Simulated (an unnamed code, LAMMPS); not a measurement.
# Glassy B2O3 (65 atoms) in motion, part 3 of 3

Aim: follow glassy B2O3 (65 atoms) for a short time with forces from DFT, then look at structure and electrons in the last frame.

unnamed code; Kohn-Sham DFT, r2SCAN, PAW (set soft_2), plane waves.

The cell: 26 B and 39 O. The quench rate of 100 K/ps is many orders above laboratory rates. The network of bonds at the start is that of the classical potential that made the cell. Sampling is at Γ alone, for a cell whose shortest periodic width is 9 Å.

So far, density (g/cm³): step 5 (distances and neighbours late in the run) 1.96.

**6. Single point at the last frame**

The last frame is solved again with fuller output, to read the electronic structure of a thermally displaced geometry.

Input file input.yaml:

```yaml
crystal:
  lattice:
    - [9.14892, 0.0, 0.0]
    - [0.0, 9.14892, 0.0]
    - [0.0, 0.0, 9.14892]
  atoms:
    - { symbol: B, position: [0.72542, 0.11831, 0.02759] }
    - { symbol: B, position: [0.56565, 0.6574, 0.56561] }
    - { symbol: B, position: [0.63149, 0.95131, 0.24521] }
    - { symbol: B, position: [0.61293, 0.93307, 0.53303] }
    - { symbol: B, position: [0.16112, 0.44634, 0.06437] }
    - { symbol: B, position: [0.35771, 0.75972, 0.72821] }
    - { symbol: B, position: [0.93207, 0.59031, 0.39781] }
    - { symbol: B, position: [0.88426, 0.359, 0.05517] }
    - { symbol: B, position: [0.30871, 0.65989, 0.98157] }
    - { symbol: B, position: [0.83531, 0.31403, 0.38449] }
    - { symbol: B, position: [0.24989, 0.08952, 0.04931] }
    - { symbol: B, position: [0.53888, 0.71888, 0.09505] }
    - { symbol: B, position: [0.94208, 0.82072, 0.23775] }
    - { symbol: B, position: [0.37334, 0.36251, 0.24291] }
    - { symbol: B, position: [0.99985, 0.93663, 0.98696] }
    - { symbol: B, position: [0.97949, 0.91778, 0.71381] }
    - { symbol: B, position: [0.70916, 0.51645, 0.97134] }
    - { symbol: B, position: [0.60304, 0.44614, 0.36996] }
    - { symbol: B, position: [0.94345, 0.04072, 0.44472] }
    - { symbol: B, position: [0.31072, 0.01179, 0.592] }
    - { symbol: B, position: [0.26813, 0.20617, 0.7953] }
    - { symbol: B, position: [0.64779, 0.10344, 0.75419] }
    - { symbol: B, position: [0.79415, 0.32988, 0.76408] }
    - { symbol: B, position: [0.0261, 0.66016, 0.63927] }
    - { symbol: B, position: [0.07949, 0.40405, 0.72168] }
    - { symbol: B, position: [0.32906, 0.11722, 0.3283] }
    - { symbol: O, position: [0.96371, 0.91906, 0.36071] }
    - { symbol: O, position: [0.92581, 0.87582, 0.10233] }
    - { symbol: O, position: [0.31382, 0.75207, 0.86929] }
    - { symbol: O, position: [0.89857, 0.45108, 0.35514] }
    - { symbol: O, position: [0.60841, 0.61798, 0.00422] }
    - { symbol: O, position: [0.38266, 0.25569, 0.34394] }
    - { symbol: O, position: [0.02658, 0.38528, 0.05746] }
    - { symbol: O, position: [0.6869, 0.32003, 0.3708] }
    - { symbol: O, position: [0.12745, 0.01071, 0.02967] }
    - { symbol: O, position: [0.30091, 0.02684, 0.4459] }
    - { symbol: O, position: [0.70885, 0.22447, 0.70288] }
    - { symbol: O, position: [0.03611, 0.78131, 0.71703] }
    - { symbol: O, position: [0.30354, 0.86575, 0.63474] }
    - { symbol: O, position: [0.77908, 0.458, 0.0846] }
    - { symbol: O, position: [0.62365, 0.9842, 0.38528] }
    - { symbol: O, position: [0.2872, 0.19141, 0.94401] }
    - { symbol: O, position: [0.265, 0.37862, 0.14584] }
    - { symbol: O, position: [0.94144, 0.00301, 0.59772] }
    - { symbol: O, position: [0.60721, 0.81311, 0.18568] }
    - { symbol: O, position: [0.73348, 0.45448, 0.82547] }
    - { symbol: O, position: [0.95238, 0.6781, 0.27427] }
    - { symbol: O, position: [0.57802, 0.52476, 0.49896] }
    - { symbol: O, position: [0.92979, 0.65114, 0.53371] }
    - { symbol: O, position: [0.90168, 0.17717, 0.39939] }
    - { symbol: O, position: [0.39252, 0.70471, 0.10235] }
    - { symbol: O, position: [0.94575, 0.33778, 0.73791] }
    - { symbol: O, position: [0.33094, 0.06485, 0.17687] }
    - { symbol: O, position: [0.65663, 0.07083, 0.90724] }
    - { symbol: O, position: [0.19819, 0.56081, 0.97336] }
    - { symbol: O, position: [0.46258, 0.67071, 0.6803] }
    - { symbol: O, position: [0.11625, 0.53961, 0.66755] }
    - { symbol: O, position: [0.84074, 0.21563, 0.01033] }
    - { symbol: O, position: [0.94125, 0.96867, 0.85475] }
    - { symbol: O, position: [0.3367, 0.11361, 0.70594] }
    - { symbol: O, position: [0.20385, 0.33127, 0.75262] }
    - { symbol: O, position: [0.49068, 0.45397, 0.26473] }
    - { symbol: O, position: [0.64901, 0.77848, 0.53341] }
    - { symbol: O, position: [0.69302, 0.06322, 0.15871] }
    - { symbol: O, position: [0.59747, 0.00096, 0.6586] }
kpoints:
  mp_grid: { grid: [1, 1, 1] }
hamiltonian:
  xc: r2scan
scf:
  occupations: { method: fixed }
output:
  forces: true
  stress: true
  populations: true
  dos:
    method: { smearing: { sigma: 0.08 } }
    de: 0.1
    projected: { site_lists: { B: [B], O: [O] } }
  eigenvalues: true
  write_density: true
  write_potential: true
  volumetric_format: npy
  elf: true
```

Started as:

```sh
> dft run input.yaml --threads 4 --pin off --max-ram 8192MiB --backend cpu --events-out ev --progress --plain --runs-dir out
```

Output:

```text
[...]
Crystal: 65 atoms, lattice volume = 765.790 Å³
Basis set: ecut = 500 eV, 19549 PW (Γ), exchange–correlation on 288×288×288 points (64 copies of the dense FFT grid, shifted against one another)
Bands: 221, of which v1, the nominal top of the filled ones, is band 156 counted from 1 (155 counted from 0)
Symmetry: 1 space group operations
[...]
k-points: 1
[...]
SCF iter   1: F=—  HF=-26295.458569 eV  |F-HF|=—  |Δ(HF+E_count)|=         —  Δρ=8.86e-3  dr2=5.16e-1  dr2_τ=7.99e0  ethr=1.77e-3  ⟨swp⟩=5.0  Hψ=781  notcnv=0  defer=63
[...]
SCF iter   9: F=-26297.626732 eV  HF=-26297.626732 eV  |F-HF|=3.42e-8  |Δ(HF+E_count)|=   1.56e-7  Δρ=1.04e-6  dr2=1.26e-8  dr2_τ=8.83e-10  ethr=3.21e-11  ⟨swp⟩=24.0  Hψ=2187  notcnv=0
SCF 1 converged in 9 iterations: F = -26297.626732 eV  dr2 = 1.26e-8
[...]
WARN: The input density's exchange-correlation potential varies sharply where the density is thin. Do not read a vacuum level from v_tot or v_xc, or from such a field of the output density. On a cell that repeats whose density bears no net charge and no dipole along the vacuum's axis use v_es (v_loc + v_h of the components); [...]
SCF converged after 9 iterations
Free energy (F): -26297.626732 eV
[...]
Internal energy: -26297.626732 eV  (E = F + TS)
E sigma→0 (E₀):  -26297.626732 eV
Fermi energy:    0.813657 eV
[...]
--- Forces (eV/Å), atoms counted from 1 ---
  atom   1  B      0.56534494     0.30852235    -0.22148638
  atom   2  B     -0.94381929     0.91413883     1.05475171
  atom   3  B      0.81858538    -0.22497244    -2.86174343
  atom   4  B      1.81329343    -3.29062476    -3.07177309
  atom   5  B      0.68511319     0.07248100    -0.53948020
  atom   6  B      0.04169253     1.01464883    -0.01812464
  atom   7  B     -0.65142305     0.39997795    -1.37005986
  atom   8  B     -0.27749061    -2.82092404    -0.49574231
  atom   9  B      0.08546159     0.99694852     1.10748656
  atom  10  B     -0.27554013    -0.23523199    -0.09693923
  atom  11  B      0.17324332    -0.00558047    -0.01343052
  atom  12  B      0.47901628    -1.11860100     0.07367055
  atom  13  B      1.26137809     1.94371867     2.41101068
  atom  14  B      1.71937709     1.39176602     0.57553142
[...]
atom  64  O     -0.75637072    -0.73743336     1.40524171
  atom  65  O     -0.35799018     0.34295420     0.36601151
  max |Σ_I F_I| component: 6.84e-5 eV/Å
--- Stress (GPa, compression-positive) ---
        0.319992      -0.952451       0.287795
       -0.952437      -3.884925      -0.891812
        0.287803      -0.891804      -4.953901
  P = ⅓ Tr σ = -2.8396 GPa (-28.396 kbar)
--- Band table (eV) ---
[...]
--- Löwdin populations: 65 sites ---
  site symbol       q [e]
     0      B      2.2917
     1      B      2.2577
     2      B      2.2678
[...]
64      O      6.3792
  spilling = 0.009428 (of n_electrons = 312.000000)
```

Run time: 14 s. Hardware: 4 threads of Intel Xeon 6975P-C (Granite Rapids), shared host; peak memory 2.2 GiB; 50 s of CPU time.

The program notes that the exchange-correlation potential is rough where the density is thin.

Numbers from this run:

```yaml
free_energy: -26297.6267 eV
free_energy_per_atom: -404.5789 eV/atom
scf_cycles: 9
pressure: -2.84 GPa
r_m_s_force_component: 1.19 eV/Å
longest_force: 4.853 eV/Å
fermi_energy: 0.8137 eV
spacing_of_highest_filled_and_lowest_empty_level: 5.539 eV
spilling_of_the_projection: 0.009428
```

Length of the force by element:

| element | coordination | atoms | mean length of the force (eV/Å) | spread | least | most |
| --- | --- | --- | --- | --- | --- | --- |
| B | all | 26 | 2.05 | 1.09 | 0.174 | 4.85 |
| O | all | 39 | 1.69 | 0.788 | 0.509 | 4.08 |

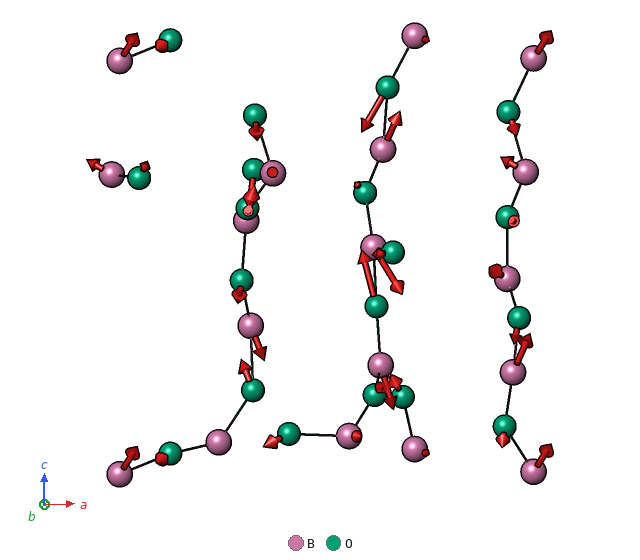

Forces as arrows; the longest in the cell is 4.85 eV/Å. Drawn is a slice 4 Å thick, seen along the normal of the ac plane.

Löwdin charges by element (they lack the spilled electrons, 0.045 e an atom on average):

| element | coordination | atoms | mean charge (e) | spread | least | most |
| --- | --- | --- | --- | --- | --- | --- |
| B | all | 26 | 0.737 | 0.0155 | 0.708 | 0.768 |
| O | all | 39 | -0.416 | 0.0202 | -0.462 | -0.377 |

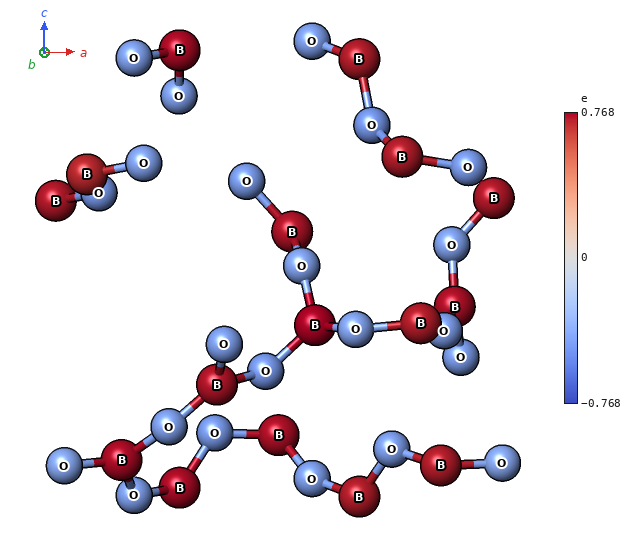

Atoms coloured by Löwdin charge. Drawn is a slice 5 Å thick, seen along the normal of the ac plane.

States in the cell by windows of 1 eV, zero at the Fermi level; the larger projections on atomic orbitals stand beside the total:

| from (eV) | to (eV) | total | O p | B p |
| --- | --- | --- | --- | --- |
| -14 | -11 | 0.0 | 0.0 | 0.0 |
| -11 | -10 | 6.0 | 4.4 | 0.3 |
| -10 | -9 | 12.4 | 9.0 | 1.0 |
| -9 | -8 | 18.1 | 12.8 | 2.9 |
| -8 | -7 | 19.2 | 13.2 | 4.7 |
| -7 | -6 | 22.2 | 15.2 | 6.2 |
| -6 | -5 | 4.7 | 3.2 | 1.3 |
| -5 | -4 | 19.5 | 14.0 | 4.6 |
| -4 | -3 | 26.4 | 20.8 | 4.4 |
| -3 | -2 | 32.7 | 29.1 | 2.2 |
| -2 | -1 | 44.7 | 42.4 | 1.2 |
| -1 | 0 | 26.6 | 25.7 | 0.4 |
| 0 | 1 | 1.5 | 1.4 | 0.0 |
| 1 | 5 | 0.0 | 0.0 | 0.0 |

The curve was stored every 0.10 eV, coarse against its broadening of 0.08 eV, so these counts are rough.

With fixed occupations the program's Fermi level is the highest filled level; weight inside the gap is the broadening of levels at its edges.

Between -22 and -14 eV lie 78 more states.

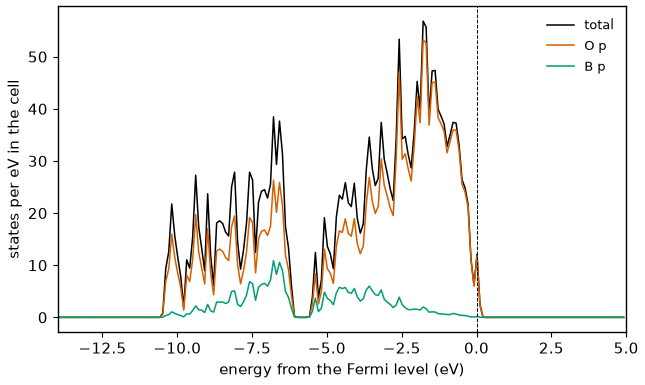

Total and projected density of states, with the broadening of the input.

The levels nearest the highest filled one (over half full), pooled over k-points and spins:

| level less the highest filled one (eV) | occupation |
| --- | --- |
| -0.566 | 2 |
| -0.470 | 2 |
| -0.409 | 2 |
| -0.318 | 2 |
| -0.231 | 2 |
| 0 | 2 |
| 5.54 | 0 |
| 5.71 | 0 |
| 6.13 | 0 |
| 6.26 | 0 |
| 6.44 | 0 |
| 6.59 | 0 |

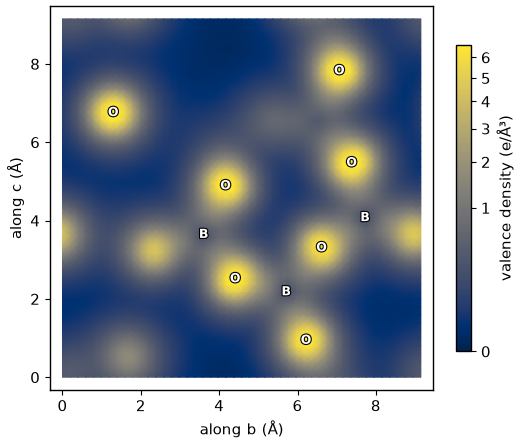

Valence density in the bc plane at fractional x = 0.942, with atoms of B and O within 0.2 Å of it. It is the smooth field of the valence electrons, not physical close to the nuclei. The map starts off the cell's origin, so that atoms lie inside it. The colour scale is stretched toward low values.

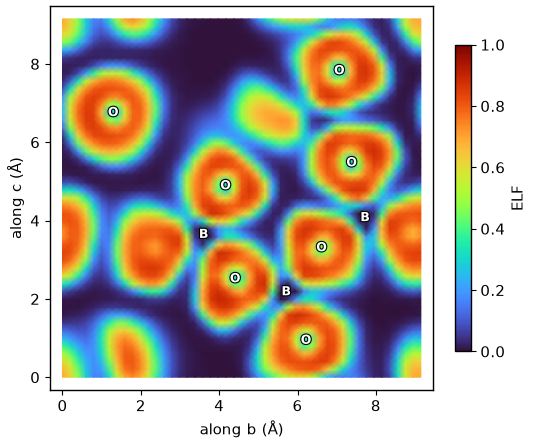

ELF in the bc plane at fractional x = 0.942, with atoms of B and O within 0.2 Å of it. It is the smooth field of the valence electrons, not physical close to the nuclei. The map starts off the cell's origin, so that atoms lie inside it.

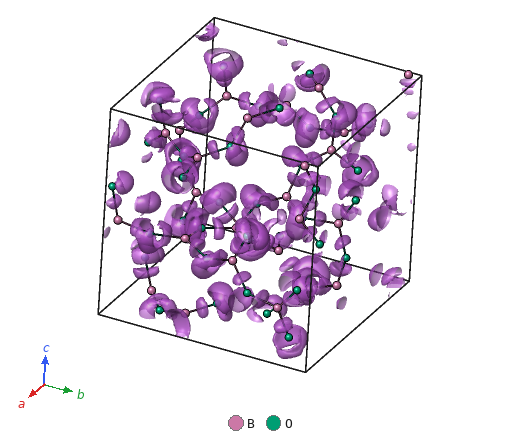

Surface of ELF = 0.82. Bonds to atoms that aren't drawn are left out.

Mean Löwdin charges: B +0.74, O -0.42 e (they miss 0.94 % of the electrons, so they add up to more than the cell's charge). The largest share in the top eV of filled states is O p (97 % of the projected weight), and in the lowest eV of empty states B p (69 % of the projected weight).

A closer look about O30, picked at random: 13 atoms, nearest first, numbered in the order of the input, with positions taken from that point.

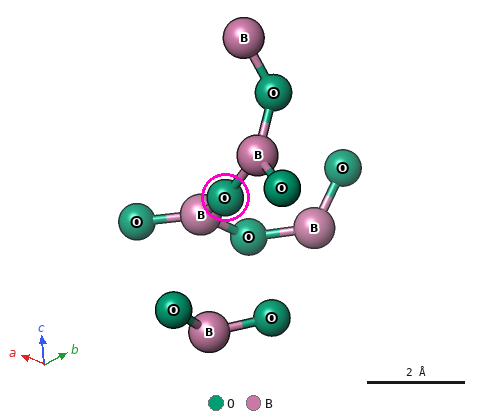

The atoms of the table, within 3.4 Å (arrows a, b, c point along x, y, z); some may hide others; the central atom is ringed.

| atom | x | y | z | distance (Å) | bonds | Löwdin charge (e) | Fx | Fy | Fz (eV/Å) |
| --- | --- | --- | --- | --- | --- | --- | --- | --- | --- |
| O30 | 0.00 | 0.00 | 0.00 | 0.00 | 2 | -0.41 | 1.14 | -1.36 | 1.59 |
| B7 | 0.31 | 1.27 | 0.39 | 1.37 | 3 | 0.75 | -0.65 | 0.40 | -1.37 |
| B10 | -0.58 | -1.25 | 0.27 | 1.41 | 3 | 0.73 | -0.28 | -0.24 | -0.10 |
| O47 | 0.49 | 2.08 | -0.74 | 2.26 | 2 | -0.42 | -0.14 | -0.34 | -0.35 |
| O34 | -1.94 | -1.20 | 0.14 | 2.28 | 2 | -0.39 | 0.34 | 0.67 | 0.20 |
| O49 | 0.29 | 1.83 | 1.63 | 2.47 | 2 | -0.40 | -1.45 | -0.76 | -2.51 |
| O50 | 0.03 | -2.51 | 0.40 | 2.54 | 2 | -0.39 | 0.58 | 1.18 | 0.15 |
| O40 | -1.09 | 0.06 | -2.48 | 2.71 | 2 | -0.41 | 0.80 | -0.17 | 0.73 |
| B18 | -2.70 | -0.05 | 0.14 | 2.71 | 3 | 0.77 | -3.05 | -1.35 | 0.94 |
| B8 | -0.13 | -0.84 | -2.74 | 2.87 | 3 | 0.73 | -0.28 | -2.82 | -0.50 |
| O33 | 1.17 | -0.60 | -2.72 | 3.03 | 2 | -0.38 | 0.78 | 0.32 | 0.12 |
| O48 | -2.93 | 0.67 | 1.32 | 3.28 | 2 | -0.40 | 1.21 | 0.24 | -1.03 |
| B24 | 1.17 | 1.91 | 2.60 | 3.43 | 3 | 0.74 | 1.41 | -1.85 | 0.71 |

The column of bonds counts only the pairs O-B within 1.82 Å; other neighbours, such as metal atoms beside each other in a compound, aren't counted, and periodic images can show an atom twice.

**7. Results**

```
mean temperature, second half                                : 693.1 K
temperature swing, second half                               : 63.31 K
slope of the conserved energy against time, by least squares : -0.0548 meV/atom/ps
free energy per atom                                         : -404.5789 eV/atom
pressure                                                     : -2.84 GPa
r.m.s. force component                                       : 1.19 eV/Å
gap (highest filled to lowest empty level)             : 5.539 eV
wall time of the 3 DFT runs                                  : 40 min
```

What this shows: Over the second half of 400 fs the temperature averages 693 K with swings of 63 K r.m.s. The conserved energy stays within 0.20 meV/atom, peak to peak. The mean temperature of 693 K lies well off the 400 K of the input: without a thermostat, the energy that the start releases heats the cell. The run spans 0.40 ps, too short for its means to be equilibrium values. With the cutoffs above, all B atoms have 3 and all O atoms have 2 bonded neighbours. 100 % of the oxygens bridge two formers (B) and 0 % are non-bridging. The highest filled and lowest empty levels differ by 5.54 eV (at Γ alone); a semilocal functional tends to put such gaps too low. In a disordered cell it changes from sample to sample, and tail or defect levels can set it.

**Limits.** The network of bonds at the start is that of the classical potential that made the cell; DFT moved the atoms only locally, and no bond changed. The stress is far from hydrostatic: its diagonal is 0.3, -3.9, -5.0 GPa, compression counted positive. The pressure of -2.8 GPa is that of one thermal frame at a volume set beforehand, without the kinetic term.

Calculation beside experiment:

| quantity | measured | this cell | difference | method of the measurement |
| --- | --- | --- | --- | --- |
| nearest B–O distance | 1.35 Å | 1.38 Å | +1.9 % | in situ X-ray diffraction |

The cell differs from the measured distances by up to 1.9 %. Distances of this cell are positions of the first main peak of g(r), or bond means where the peak is narrow; means over all bonds within a cutoff lie farther out for broad shells. The network comes from the model that made the cell; DFT moved the atoms only locally, and no bond changed.

[Logs are printed without paths, hosts, clocks, repeated set-up lines and the standing remarks that a program may print on its own settings, such as how far it seeks lower states.]

[Hosts, paths, dates, database ids (printed as entryN), source tags and the programs' standing remarks are cut or masked in the printed files.]
